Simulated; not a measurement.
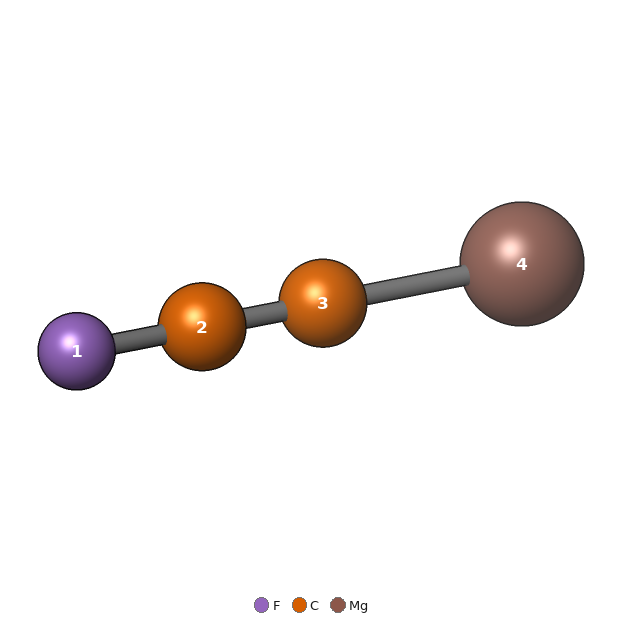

The atoms are numbered. State: neutral, doublet. The computed structure is the end point of a PBE-D4/def2-SVP optimisation. No frequency run is at hand to confirm it as a minimum.

Give the bond lengths.

| bond | length (Å) |
| --- | --- |
| F1–C2 | 1.288 |
| C2–C3 | 1.239 |
| C3–Mg4 | 2.044 |

The calculation behind this (4 atoms in its input) took 27 s of wall time on 2 threads of Arm Neoverse N1. The host was shared with other jobs. The program was a development build.
